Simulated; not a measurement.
System: wurtzite CdSe, space group P6_3mc (No. 186), 4 atoms in the cell, relaxed with r2SCAN; a = 4.341 Å, c = 7.077 Å (hexagonal axes). Starting point: PBE, built-in PAW set, no spin polarisation, no spin-orbit coupling, 6×6×2 k mesh, 420 eV cutoff, fixed occupations. Many-body step: G0W0 with empty bands 187, screening cutoff 80 eV and frequency treatment contour deformation.

In PBE the smallest gap over these k points is 0.61 eV, with direct gaps of 0.61 eV at Γ, 2.70 eV at A and 3.88 eV at M.

Question: What does G0W0 give?

Answer: Over the k points that were corrected, the smallest gap goes from 0.61 eV in PBE (direct at Γ) to 1.18 eV in G0W0 (direct at Γ), a change of +0.57 eV (+93 %). Counted from the valence top, the lowest empty level moves by +0.57 eV at Γ, +0.64 eV at A and +0.69 eV at M; over the 10 points that were corrected the shifts run from +0.57 to +0.69 eV: a spread of 0.12 eV on a mean of 0.64 eV, so one scissor shift describes this level only roughly. The top filled level also moves against the valence top, by −0.13 eV at L. The quasiparticle weight (renormalisation factor) lies between 0.70 and 0.75 for the top filled and first empty levels.

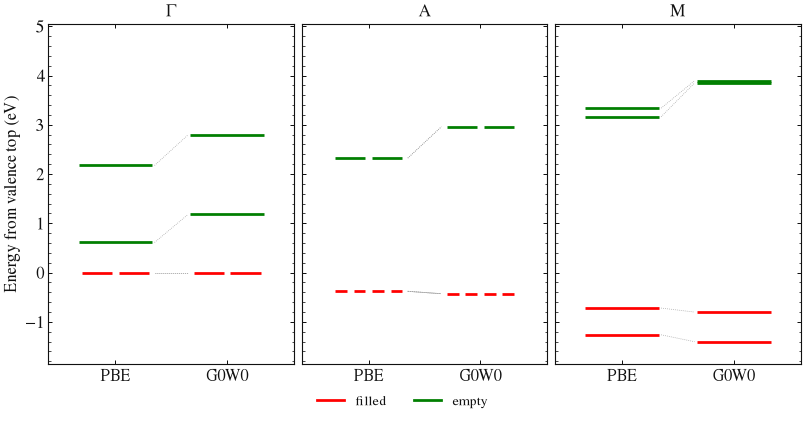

Levels at Γ, A and M in PBE and in G0W0, each set counted from its own valence top. Degenerate partners of corrected states are drawn at the same energy.

| k point | PBE direct gap (eV) | G0W0 direct gap (eV) |
| --- | --- | --- |
| Γ | 0.61 | 1.18 |
| A | 2.70 | 3.39 |
| M | 3.88 | 4.65 |

The k mesh is coarse (spacing up to 0.44 Å⁻¹), so the values aren't converged. The filled d shell of Cd makes such GW gaps lie low. The GW screening of so narrow a gap isn't settled on this k mesh. Spin-orbit coupling is left out, which matters for Se. Bands, cutoffs and mesh are finite, so these values aren't at the basis limit.

Run time: the run behind this (4 atoms in its input) needed 6.4 min on 2 threads of Arm Neoverse N1, with a peak memory of 0.75 GiB. Command: `dft run input.yaml --threads 2 --pin off --max-ram 3686MiB --backend cpu --events-out ev --progress --plain --runs-dir out`. The host was shared, and the program was a development build.
